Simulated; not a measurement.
# BaSr2Ti3O9 (perovskite [001] superlattice) (P4mm): the gap up the ladder of methods

What gap does each level of theory give for BaSr2Ti3O9 (perovskite [001] superlattice) (P4mm), and in what time?

Program: an electronic-structure code. Level of theory: density functionals, hybrids and G0W0, plane waves, PAW. Results are calculated unless marked as measured.

The structure was built from a prototype and need not be the compound's stable phase.

## 1. The structure

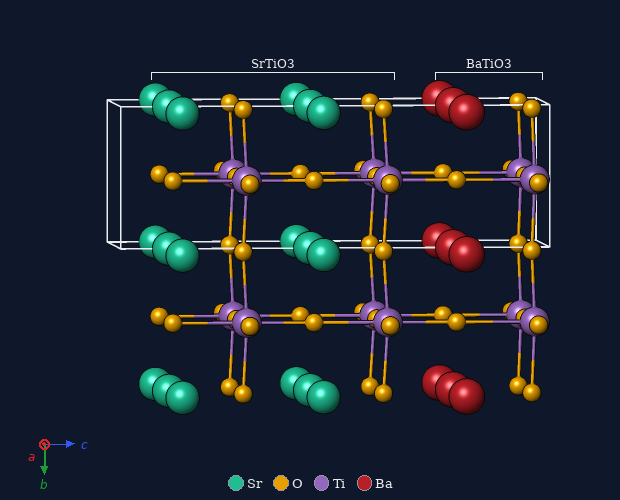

The cell as given, from the side, with the c axis across the page (strontium teal, oxygen orange, titanium purple, barium red). 2×2×1 cells are drawn. Some periodic images of atoms are drawn too.

The structure was relaxed with PBEsol. The runs that relaxed it are not among those shown. Spin-orbit coupling is left out unless a step names it.

The logs state that the PAW files were generated under PBE.

## 2. PBEsol on the 6×6×2 mesh

Levels along a band path and on the mesh show where this functional puts the band edges.

This step: DFT, PBEsol, plane waves, PAW; PAW set soft_1.

input.yaml

```yaml
crystal:
  lattice:
    - [3.9123432176, 0.0, 0.0]
    - [0.0, 3.9123432176, 0.0]
    - [0.0, 0.0, 11.8381029905]
  atoms:
    - { symbol: Sr, position: [0.0, 0.0, 0.0869191166] }
    - { symbol: O, position: [0.5, 0.5, 0.0801360104] }
    - { symbol: Ti, position: [0.5, 0.5, 0.2527204528] }
    - { symbol: O, position: [0.5, 0.0, 0.244166961] }
    - { symbol: O, position: [0.0, 0.5, 0.244166961] }
    - { symbol: Sr, position: [0.0, 0.0, 0.4160386449] }
    - { symbol: O, position: [0.5, 0.5, 0.4094797844] }
    - { symbol: Ti, position: [0.5, 0.5, 0.5819432431] }
    - { symbol: O, position: [0.5, 0.0, 0.5715622087] }
    - { symbol: O, position: [0.0, 0.5, 0.5715622087] }
    - { symbol: Ba, position: [0.0, 0.0, 0.74974787] }
    - { symbol: O, position: [0.5, 0.5, 0.7421089578] }
    - { symbol: Ti, position: [0.5, 0.5, 0.9241821691] }
    - { symbol: O, position: [0.5, 0.0, 0.9174443591] }
    - { symbol: O, position: [0.0, 0.5, 0.9174443591] }
kpoints:
  mp_grid: { grid: [6, 6, 2] }
  band_path:
    path:
      - [[0.0, 0.0, 0.0], [0.0, 0.5, 0.0], [0.5, 0.5, 0.0], [0.0, 0.0, 0.0], [0.0, 0.0, 0.5], [0.0, 0.5, 0.5], [0.5, 0.5, 0.5], [0.0, 0.0, 0.5]]
      - [[0.0, 0.5, 0.0], [0.0, 0.5, 0.5]]
      - [[0.5, 0.5, 0.0], [0.5, 0.5, 0.5]]
    npoints: 10
hamiltonian:
  xc: pbesol
  pseudopotentials: { kind: paw, paw: { folder: soft_1 }, xc_functional: pbe }
scf:
  occupations: { method: fermi_dirac, width: 0.02 }
  n_extra_bands: 9
output:
  eigenvalues: true
  forces: true
  stress: true
  write_density: true
  write_potential: true
  elf: true
  volumetric_format: npy
```

Command:

```
$ dft run input.yaml --threads 3 --pin off --max-ram 92160MiB --backend cuda --events-out ev --progress --plain --runs-dir out --devices 1 --max-vram 13GiB
```

Numbers of over 12 decimals in the logs are rounded to 6 here.

The log of the run:

```text
scf.n_extra_bands = 9 over 60 filled bands (N_el = 120.0): the run solves 69 bands
GPUs: using 1 of 1 available (devices: 1).
Engine: dft, x86_64-unknown-linux-gnu
Pseudopotentials: kind: paw
Pseudopotential: Sr, paw, valence charge 10, recommended cutoff 420 eV (normal), soft_1/Sr.paw
Pseudopotential: O, paw, valence charge 6, recommended cutoff 420 eV (normal), soft_1/O.paw
Pseudopotential: Ti, paw, valence charge 12, recommended cutoff 420 eV (normal), soft_1/Ti.paw
Pseudopotential: Ba, paw, valence charge 10, recommended cutoff 420 eV (normal), soft_1/Ba.paw
Functional definition: PBEsol
  exchange = pbesol_x
  correlation = pbesol_c
device memory: the entry about to start is reckoned to put 4.5 GiB on a device that reports 49.1 GiB free (of which the cap on the GPU budget leaves the run 13.0 GiB)
GPU FFT provider: cuFFT
GPU libraries: cuBLAS 13.8.2, cuFFT 12.4.0, cuSOLVER 12.3.4
Crystal: 15 atoms, lattice volume = 181.199 Å³
Basis set: ecut = 420 eV, 3567 PW (Γ), exchange–correlation on 54×54×160 points (8 copies of the dense FFT grid, shifted against one another)
Bands: 69, of which v1, the nominal top of the filled ones, is band 60 counted from 1 (59 counted from 0)
Symmetry: 8 space group operations
Space group: P4mm (ITA 99), of the structure as read, at distance tolerance 5.7e-5 Å
k-points: 20 of 72
Non-local potential: Sr, projectors of the file, l = 0: 3, l = 1: 2, l = 2: 2
Non-local potential: O, projectors of the file, l = 0: 2, l = 1: 2, l = 2: 1
Non-local potential: Ti, projectors of the file, l = 0: 3, l = 1: 2, l = 2: 3, l = 3: 1
Non-local potential: Ba, projectors of the file, l = 0: 3, l = 1: 2, l = 2: 2, l = 3: 2
PAW form: soft (Blöchl's): semilocal exchange-correlation on the pseudo side does not see the compensation charge
PAW frozen core: Sr, regenerated for the run's functional, and the local potential with it (the file was generated under x = pbe(κ = 0.804, μ = 0.219515), c = pbe(β = 0.066725))
PAW frozen core: O, regenerated for the run's functional, and the local potential with it (the file was generated under x = pbe(κ = 0.804, μ = 0.219515), c = pbe(β = 0.066725))
PAW frozen core: Ti, regenerated for the run's functional, and the local potential with it (the file was generated under x = pbe(κ = 0.804, μ = 0.219515), c = pbe(β = 0.066725))
PAW frozen core: Ba, regenerated for the run's functional, and the local potential with it (the file was generated under x = pbe(κ = 0.804, μ = 0.219515), c = pbe(β = 0.066725))
PAW one-centre angular grid: Sr, 110 points (default); XC on 64 Gauss nodes
PAW one-centre angular grid: O, 110 points (default); XC on 64 Gauss nodes
PAW one-centre angular grid: Ti, 590 points (default); XC on 64 Gauss nodes
PAW one-centre angular grid: Ba, 194 points (default); XC on 64 Gauss nodes
Initial density: superposition of atomic densities (chi_scale 0.1, normalization cell, long waves kept (reshape's long-wave potential 0.31 eV rms))
Initial wavefunctions: pseudopotential atomic-orbital guess
GPU buffer pool allocated for 58320 grid points (all kernels)
GPU transforms: local potential and band sums: pruned to the plane-wave sphere, on 27×27×80
Functional: x = pbesol(κ = 0.804, μ = 0.123457), c = pbesol(β = 0.046)
SCF iter   1: F=—  HF=-25343.335970 eV  |F-HF|=—  |Δ(HF+E_count)|=         —  Δρ=5.42e-2  dr2=6.39e0  ethr=3.10e-3  ⟨swp⟩=9.3  Hψ=6142  notcnv=0
preconditioner: auto → Resta (q_TF=auto, 2.547 Å⁻¹)  ε∞=6.2  [insulator: Δε(μ)=1.090 eV  Ē_g=11.503 eV  σ=0.020 eV  W_gap=1.00  n_scr=56 (ndim 8)  ℏωp=26.2 eV  f_vac=0.000  D(μ)=0.00/eV (n_scr^D=0)  ε∞_Penn≈6.2]
SCF iter   2: F=—  HF=-25342.474216 eV  |F-HF|=—  |Δ(HF+E_count)|=   8.62e-1  Δρ=2.68e-2  dr2=2.04e0  ethr=3.10e-3  ⟨swp⟩=3.0  Hψ=2315  notcnv=0  defer=56
SCF iter   3: F=—  HF=-25342.180090 eV  |F-HF|=—  |Δ(HF+E_count)|=   2.94e-1  Δρ=9.15e-3  dr2=1.48e-1  ethr=1.70e-3  ⟨swp⟩=4.1  Hψ=2429  notcnv=0  defer=56
SCF iter   4: F=—  HF=-25342.163968 eV  |F-HF|=—  |Δ(HF+E_count)|=   1.61e-2  Δρ=2.76e-3  dr2=1.22e-2  ethr=1.24e-4  ⟨swp⟩=4.3  Hψ=2598  notcnv=0  defer=50
SCF iter   5: F=—  HF=-25342.166174 eV  |F-HF|=—  |Δ(HF+E_count)|=   2.21e-3  Δρ=4.68e-4  dr2=3.24e-4  ethr=1.01e-5  ⟨swp⟩=3.8  Hψ=2586  notcnv=0  defer=50
SCF iter   6: F=—  HF=-25342.166084 eV  |F-HF|=—  |Δ(HF+E_count)|=   9.02e-5  Δρ=2.09e-4  dr2=7.62e-5  ethr=2.70e-7  ⟨swp⟩=2.0  Hψ=2537  notcnv=0  defer=50
SCF iter   7: F=—  HF=-25342.166189 eV  |F-HF|=—  |Δ(HF+E_count)|=   1.05e-4  Δρ=7.50e-5  dr2=1.02e-5  ethr=6.35e-8  ⟨swp⟩=2.0  Hψ=2454  notcnv=0  defer=50
SCF iter   8: F=—  HF=-25342.166188 eV  |F-HF|=—  |Δ(HF+E_count)|=   5.35e-7  Δρ=2.00e-5  dr2=6.47e-7  ethr=8.52e-9  ⟨swp⟩=2.0  Hψ=2180  notcnv=0  defer=50
SCF iter   9: F=-25342.166188 eV  HF=-25342.166188 eV  |F-HF|=1.86e-8  |Δ(HF+E_count)|=   1.21e-8  Δρ=5.26e-6  dr2=4.52e-8  ethr=8.33e-11  ⟨swp⟩=19.6  Hψ=13965  notcnv=0
SCF 1 converged in 9 iterations: F = -25342.166188 eV  dr2 = 4.52e-8
  Residual-converged pass: ⟨swp⟩=1.1  Hψ=1461  notcnv=0  max |occ|·‖R‖ = 7.0e-9 eV (tolerance 1.0e-8 eV)  dr2=4.52e-8  dr2_onsite=6.29e-9  max |Δocc| = 0.0e0
[...]
device memory: the entry about to start is reckoned to put 3.8 GiB on a device that reports 47.0 GiB free (of which the cap on the GPU budget leaves the run 13.0 GiB)
NSCF: frozen V_eff on 93 k-points
SCF converged after 9 iterations
Free energy (F): -25342.166188 eV
Harris-Foulkes:  -25342.166188 eV  (|F-HF|=1.86e-8)
Internal energy: -25342.166188 eV  (E = F + TS)
E sigma→0 (E₀):  -25342.166188 eV
Fermi energy:    11.058915 eV
--- Per-component energies (eV) ---
  E_band       = -543.151970
  E_kinetic    = 2986.001201
  E_local      = -7077.544117  (includes V_loc(G=0)·N_el)
  E_nonlocal   = 1212.271788
  E_hartree    = 2533.959060
  E_xc         = -1537.173819
  E_vxc        = -1705.284271  (∫ρ·V_xc dr)
  E_paw        = -14846.473289  (= ΣΔE_a)
  E_vpaw       = -1026.517877  (= ΣTr[D̂ρ^β])
  E_aug_tail   = 0.006624  (compensation charges beyond the density's cutoff)
  E_ewald      = -8614.369514
  E_core_change = 1.155878  (= ΣΔE_core)
  E_smearing   = -0.000000  (= −TS)
  E_closure    = 0.000000  (closes the sum)
  Σ components = -25342.166188   (vs F -25342.166188, Δ=0.00e0)
--- Forces (eV/Å), atoms counted from 1 ---
  atom   1  Sr     0.00000000     0.00000000    -0.00035890
  atom   2  O     -0.00000000     0.00000000    -0.00000555
  atom   3  Ti    -0.00000000     0.00000000    -0.00239812
  atom   4  O     -0.00000000     0.00000000     0.00042168
  atom   5  O     -0.00000000     0.00000000     0.00042168
  atom   6  Sr    -0.00000000     0.00000000     0.00037678
  atom   7  O      0.00000000     0.00000000     0.00197652
  atom   8  Ti     0.00000000     0.00000000     0.00025795
  atom   9  O     -0.00000000     0.00000000    -0.00026575
  atom  10  O      0.00000000     0.00000000    -0.00026575
  atom  11  Ba    -0.00000000     0.00000000    -0.00180640
  atom  12  O      0.00000000     0.00000000     0.00126739
  atom  13  Ti    -0.00000000     0.00000000     0.00014061
  atom  14  O      0.00000000     0.00000000     0.00011313
  atom  15  O     -0.00000000     0.00000000     0.00011313
  max |Σ_I F_I| component: 1.16e-5 eV/Å
--- Stress (GPa, compression-positive) ---
       -0.006246       0.000000       0.000000
        0.000000      -0.006246       0.000000
       -0.000000       0.000000       0.015051
  P = ⅓ Tr σ = 0.0009 GPa (0.009 kbar)
--- Band table (eV; the first three rows and the last of 20) ---
  k-point 0: bands = [... 56 lower, 9.4907, 9.7008, 9.7259, 9.7259, 11.9829, 12.0788, 12.1309, 12.1873, ... 5 higher]
  k-point 1: bands = [... 56 lower, 9.6038, 9.6038, 9.6568, 9.6568, 12.0143, 12.0260, 12.1524, 12.6621, ... 5 higher]
  k-point 2: bands = [... 56 lower, 9.1690, 9.2240, 9.5130, 9.6109, 12.2165, 12.5591, 12.6062, 12.6124, ... 5 higher]
  k-point 19: bands = [... 56 lower, 10.0356, 10.0550, 10.0697, 10.1265, 14.0705, 14.0705, 14.0955, 14.0955, ... 5 higher]
```

Wall time 9.9 s (1 × NVIDIA H100 80GB HBM3 (shared by 6 runs) with 3 threads of AMD EPYC 7R13 (Zen 3), shared host); peak memory 1.1 GiB; 14 s of CPU time.

This step gave:

| Property | Result |
| --- | --- |
| pressure | 8.53e-4 GPa |
| filled bands | 60 |
| gap | 1.856 eV |
| valence top at | A |
| conduction bottom at | Γ |
| least direct gap | 2.257 eV |

Over mesh and path the gap is 1.856 eV, from k = (0.500, 0.500, 0.500) to k = Γ. The least direct gap found is 2.257 eV, at k = Γ.

## 3. PBEsol+SOC on the 6×6×2 mesh

This run has two-component orbitals with spin-orbit coupling.

This step: DFT, PBEsol with spin-orbit coupling, plane waves, PAW; PAW set soft_1.

input.yaml: that of step 2 with these lines changed.

```diff
@@ -25,12 +25,18 @@
     path:
-      - [[0.0, 0.0, 0.0], [0.0, 0.5, 0.0], [0.5, 0.5, 0.0], [0.0, 0.0, 0.0], [0.0, 0.0, 0.5], [0.0, 0.5, 0.5], [0.5, 0.5, 0.5], [0.0, 0.0, 0.5]]
-      - [[0.0, 0.5, 0.0], [0.0, 0.5, 0.5]]
-      - [[0.5, 0.5, 0.0], [0.5, 0.5, 0.5]]
-    npoints: 10
+      - [0.0, 0.0, 0.0]
+      - [0.0, 0.5, 0.0]
+      - [0.5, 0.5, 0.0]
+      - [0.0, 0.0, 0.5]
+      - [0.0, 0.5, 0.5]
+      - [0.5, 0.5, 0.5]
+    npoints: 1
 hamiltonian:
   xc: pbesol
-  pseudopotentials: { kind: paw, paw: { folder: soft_1 }, xc_functional: pbe }
+  pseudopotentials: { kind: paw_fr, paw: { folder: soft_1 }, xc_functional: pbe }
 scf:
-  occupations: { method: fermi_dirac, width: 0.02 }
-  n_extra_bands: 9
+  occupations: { method: fixed }
+  n_extra_bands: 18
+magnetization:
+  noncollinear: true
+  spin_orbit: true
 output:
@@ -39,5 +45 @@
   stress: true
-  write_density: true
-  write_potential: true
-  elf: true
-  volumetric_format: npy
```

The log of the run:

```text
[...]
GPUs: using 1 of 1 available (devices: 1).
[...]
non-collinear run that drives no moment, with spin-orbit: no starting moment large enough to seed its density (crystal.atoms[].spin), no starting occupations that ask for one, no magnetisation constraint and no magnetic field, so the semilocal B_xc is pinned to zero
[...]
GPU FFT provider: cuFFT
GPU libraries: cuBLAS 13.8.2, cuFFT 12.4.0, cuSOLVER 12.3.4
Crystal: 15 atoms, lattice volume = 181.199 Å³
Basis set: ecut = 420 eV, 3567 PW (Γ), exchange–correlation on 54×54×160 points (8 copies of the dense FFT grid, shifted against one another)
Bands: 138, of which v1, the nominal top of the filled ones, is band 120 counted from 1 (119 counted from 0)
Symmetry: 8 space group operations + 8 with time reversal
[...]
k-points: 20 of 72
[...]
atom  12  O     -0.00000000     0.00000000     0.00140905
  atom  13  Ti     0.00000000     0.00000000     0.00057913
  atom  14  O      0.00000000     0.00000000    -0.00022156
  atom  15  O     -0.00000000     0.00000000    -0.00022156
  max |Σ_I F_I| component: 6.46e-5 eV/Å
--- Stress (GPa, compression-positive) ---
       -0.006033       0.000000       0.000000
        0.000000      -0.006033       0.000000
        0.000000       0.000000       0.016690
  P = ⅓ Tr σ = 0.0015 GPa (0.015 kbar)
--- Band table (eV; the first three rows and the last of 20) ---
  k-point 0: bands = [... 116 lower, 9.7350, 9.7350, 9.7549, 9.7549, 11.9789, 11.9789, 12.0755, 12.0755, ... 14 higher]
  k-point 1: bands = [... 116 lower, 9.6235, 9.6235, 9.6889, 9.6889, 12.0110, 12.0110, 12.0226, 12.0226, ... 14 higher]
  k-point 2: bands = [... 116 lower, 9.4999, 9.5115, 9.6055, 9.6270, 12.2111, 12.2147, 12.5515, 12.5566, ... 14 higher]
  k-point 19: bands = [... 116 lower, 10.0662, 10.0662, 10.1238, 10.1238, 14.0589, 14.0589, 14.0751, 14.0751, ... 14 higher]
[key lines of the parts left out:]
SCF converged after 12 iterations
Magnetization: |M| = 0.0000 μB,  M = (+0.0000, +0.0000, +0.0000) μB
Free energy (F): -25348.245455 eV
Fermi energy:    10.123791 eV
```

Elapsed: 10 s, on 1 × NVIDIA H100 80GB HBM3 (shared by 6 runs) with 3 threads; peak memory 1.2 GiB.

Numbers from this step:

| Quantity | Value |
| --- | --- |
| pressure | 0.001541 GPa |
| gap | 1.855 eV |
| valence top at | A |
| conduction bottom at | Γ |
| least direct gap | 2.224 eV |

Over mesh and listed points the gap is 1.855 eV, from k = (0.500, 0.500, 0.500) to k = Γ. The least direct gap found is 2.224 eV, at k = Γ. PBEsol+SOC against PBEsol: 1.855 − 1.856 = −0.001 eV, with the same mesh, set of files (read in its fully relativistic form for the spin-orbit run) and cutoff, and both edges at the same k points. The spin-orbit run sees mesh and listed points alone, so its gap is an upper bound: the coupling can move an edge off these points, the more so as this crystal has no centre of inversion, and the change over the zone, its sign included where it is small, is not known.

## 4. HSE06 on the 4×4×2 mesh

HSE06 mixes in a quarter of exact exchange at short range.

This step: DFT, HSE06, plane waves, PAW; PAW set soft_1.

input.yaml: that of step 3 with these lines changed.

```diff
@@ -22,3 +22,3 @@
 kpoints:
-  mp_grid: { grid: [6, 6, 2] }
+  mp_grid: { grid: [4, 4, 2] }
   band_path:
@@ -33,13 +33,12 @@
 hamiltonian:
-  xc: pbesol
-  pseudopotentials: { kind: paw_fr, paw: { folder: soft_1 }, xc_functional: pbe }
+  xc: hse06
+  pseudopotentials: { kind: paw, paw: { folder: soft_1 } }
 scf:
   occupations: { method: fixed }
-  n_extra_bands: 18
-magnetization:
-  noncollinear: true
-  spin_orbit: true
+  n_extra_bands: 9
 output:
   eigenvalues: true
-  forces: true
-  stress: true
+  write_density: true
+  write_potential: true
+  elf: true
+  volumetric_format: npy
```

The log of the run:

```text
[...]
GPUs: using 1 of 1 available (devices: 1).
[...]
davidson cushion auto → on  (no smearing: the cushion is to keep the highest requested band from converging to the state above it; pin scf.eigensolver.cushion to override)
[...]
GPU FFT provider: cuFFT
GPU libraries: cuBLAS 13.8.2, cuFFT 12.4.0, cuSOLVER 12.3.4
Crystal: 15 atoms, lattice volume = 181.199 Å³
Basis set: ecut = 420 eV, 3567 PW (Γ)
[...]
Fermi energy:    9.248736 eV
[...]
--- Band table (eV; the first three rows and the last of 12) ---
  k-point 0: bands = [... 56 lower, 8.5687, 8.7887, 8.8390, 8.8390, 12.6012, 12.7016, 12.7724, 12.7910, ... 5 higher]
  k-point 1: bands = [... 56 lower, 8.6988, 8.6988, 8.7591, 8.7591, 12.6317, 12.6512, 12.7923, 13.2856, ... 5 higher]
  k-point 2: bands = [... 56 lower, 8.4678, 8.4884, 8.4953, 8.5867, 12.8649, 13.7014, 13.7017, 13.7368, ... 5 higher]
  k-point 11: bands = [... 56 lower, 9.1492, 9.1772, 9.1828, 9.2487, 14.8512, 14.8512, 14.8805, 14.8805, ... 5 higher]
[key lines of the parts left out:]
Free energy (F): -25676.053376 eV
```

It took 36 s on 1 × NVIDIA H100 80GB HBM3 (shared by 6 runs) with 3 threads; peak memory 1.6 GiB.

Numbers from this step:

- gap: 3.352 eV
- valence top at: A
- conduction bottom at: Γ
- least direct gap: 3.762 eV
- exact-exchange fraction: 0.25

Over mesh and listed points the gap is 3.352 eV, from k = (0.500, 0.500, 0.500) to k = Γ. The least direct gap found is 3.762 eV, at k = Γ. HSE06 against PBEsol: 3.352 − 1.856 = +1.496 eV. The runs also differ in mesh (6×6×2 and 4×4×2), so how much of this comes from the functional alone is not known. The program's warnings for this run: metallic iterate.

(Continued in part 2 of 2.)

[Paths, hosts, dates, memory and timing lines, banners, echoed tables and standing remarks are left out of the program output.]

[Logs are printed without paths, hosts, clocks, repeated set-up lines and the standing remarks that a program may print on its own settings, such as how far it seeks lower states.]

[Runs of the session that timed out or met a known fault of the program may be left out.]

[Cells called generated may have been cut or substituted from an entry of the Crystallography Open Database or the Materials Project.]

[Hosts, paths, dates, database ids (printed as entryN), source tags and the programs' standing remarks are cut or masked in the printed files.]

[Where an RPA ε∞ is given, it is that of the G0W0 mesh and is not shown converged in it. Names of k-points follow the symmetry that the program found, which can be lower than the space group named. Band edges on a path are those of the sampled points; other points can move an edge, and change direct to indirect where valleys lie close.]

[Hybrid gaps are those of their k-mesh and are not shown converged in it.]
